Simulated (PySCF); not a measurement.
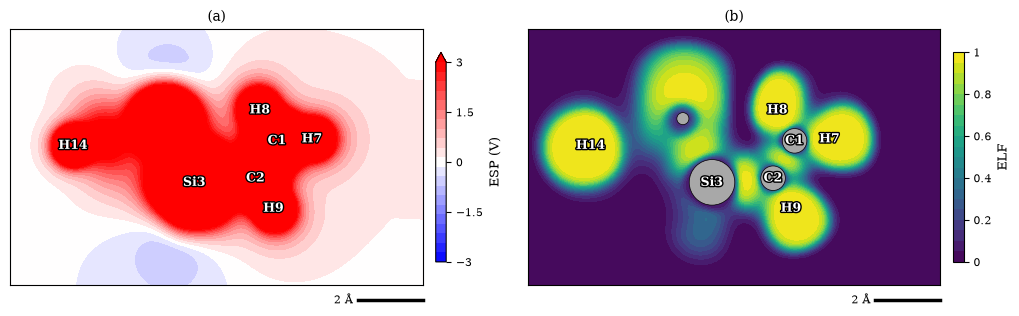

Figure 1: C2H8FPSi2. (a) electrostatic potential; (b) ELF on the plane of atoms Si3, C2 and H9. Grey discs cover the atomic cores in the ELF map.

Geometry: GFN2-xTB.

Method: B3LYP/def2-SVPD, SCF density, gas phase (PySCF 2.14.0).

```xyz
14

C    -2.7167    0.5456   -0.5352
C    -2.1781    0.0093    0.5483
Si   -0.3403    0.0661    0.9406
F     0.0379   -1.4003    1.5308
P     0.8143    0.5836   -0.9001
Si    2.8346   -0.2204   -0.3910
H    -3.7749    0.5061   -0.7425
H    -2.1058    1.0490   -1.2698
H    -2.8180   -0.4906    1.2645
H     0.0228    0.9478    2.0438
H     0.4041   -0.5235   -1.6180
H     2.8128   -1.5237    0.2734
H     3.5519   -0.3278   -1.6618
H     3.4546    0.7784    0.4799
```

> What does the map show?

Atoms in the plane: C, Si and H. C–C (1.32 Å): the ELF peaks at about 0.95 between the atoms (a multiple bond). C–Si (1.88 Å): the ELF peaks at about 1 between the atoms (a shared electron pair). C–H (1.08 Å): the ELF climbs to about 1 towards the hydrogen, as it does in any bond to H; an ordinary covalent bond to hydrogen. The ELF also peaks beside P5, away from the bonds: lone-pair regions. Outside the dense part of the molecule the potential is most negative (−0.7 V) near F4, which lies off the plane.

Cost: the TDDFT B3LYP/def2-SVPD run behind this (14 atoms in its input) took 56 s of wall time on one thread of Arm Neoverse N1, with a peak memory of 0.75 GiB. The host was shared with other jobs, which can slow a run.
